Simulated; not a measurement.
**Single-point calculation, with input and output: NO**

- system: NO, multiplicity 2
- method: BLYP/def2-TZVPP, UKS

The geometry was optimised with wB97X-V/def2-SVP.

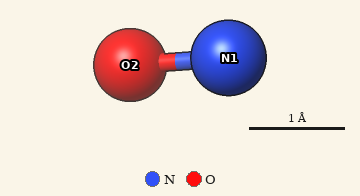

The structure (ball-and-stick view, seen at a tilt; atoms are numbered from 1 in the order of the input).

Summary

| quantity | value |
| --- | --- |
| outcome | converged |
| total energy | −129.939384 hartree |
| basis functions | 62 |
| ⟨S²⟩ | 0.752 |
| SCF solution under orbital rotations | stable |
| hardware | 1 thread of Arm Neoverse V2, 24 GiB of memory available, shared host |
| wall time | 0.72 s |
| peak memory | 0.084 GiB |

Input file
```yaml
crystal:
  periodic: [false, false, false]
  atoms:
    - {symbol: "N", position_ang: [-0.001731, 0.003448, -0.000611]}
    - {symbol: O, position_ang: [0.513431, -1.004748, 0.168511]}
basis:
  gaussian: {orbitals: def2-TZVPP}
magnetization: {spin_polarized: true, initial_magnetization: 1}
hamiltonian: {xc: {name: BLYP}}
```

Run as:
```bash
dft run job.yaml --threads 1 --pin off --max-ram 3480MiB --events-out events.jsonl --progress --plain --runs-dir runs
```

Output
```
Functional definition: BLYP
  name "BLYP"
  parameter beta = 0.0042
  parameter a = 0.04918
  parameter b = 0.132
  parameter c = 0.2533
  parameter d = 0.349
  exchange = b88_x(beta = beta)
  correlation = lyp_c(a = a, b = b, c = c, d = d)
306 factors; their error is unknown
mean field evaluation 1: about -3534.6178 eV, gradient 1.9e1 eV
mean field evaluation 2: about -3534.3254 eV, gradient 2.1e1 eV
mean field evaluation 4: about -3535.8285 eV, gradient 1.3e0 eV
mean field evaluation 8: about -3535.8306 eV, gradient 1.7e-2 eV
mean field evaluation 16: about -3535.7309 eV, gradient 5.7e0 eV
mean field -3535.83056840 eV, -129.9393767166 hartree, gradient 3.8e-5 eV, S^2 0.751971; 1 other end points of the search recorded, 0 dependent functions left out
reference -3535.83075511 eV, -129.9393835780 hartree; 8, 7 occupied and 54, 55 virtual orbitals, 306 factors
Total energy: -3535.83075511 eV, -129.9393835780 hartree
```
